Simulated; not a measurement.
System: EuAl2, space group Fd-3m, 6 atoms in the cell.

```
Eu Al
1.0
     0.00000    4.07876    4.07876
     4.07876    0.00000    4.07876
     4.07876    4.07876    0.00000
Eu Al
2 4
Direct
  0.75000 0.75000 0.75000
  0.50000 0.50000 0.50000
  0.12500 0.12500 0.12500
  0.62500 0.12500 0.12500
  0.12500 0.62500 0.12500
  0.12500 0.12500 0.62500
```

Level of theory: DFT PBEsol, scalar-relativistic, plane waves, PAW, spin-polarised, 4×4×4 k mesh, Gaussian smearing of 0.1 eV.

How will the Eu f shell be filled?

Counting eigenvalues over 0.6 as filled, Eu has 7 filled f states (f⁷), 7 up and 0 down; the eigenvalues sum to 6.8.

The run may have settled in a state above the lowest, so this need not be the ground state. The k mesh is coarse for this system. Spin-orbit coupling is left out, which matters for Eu. Open shells can settle in several states, and this one need not be the lowest.

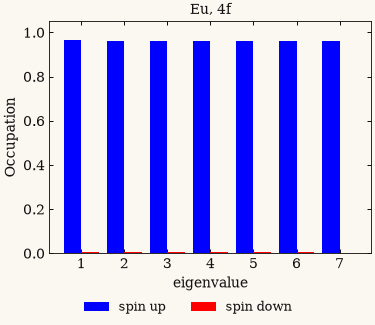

Eigenvalues of the local occupation matrix of the f shell (Löwdin-orthogonalised atomic projectors).

Timing: the PBEsol single point behind this (6 atoms in its input) needed 1.6 s of wall time on 8 threads of Intel Xeon 6975P-C (Granite Rapids), with a peak memory of 0.57 GiB. The host was shared, and the program was a development build.
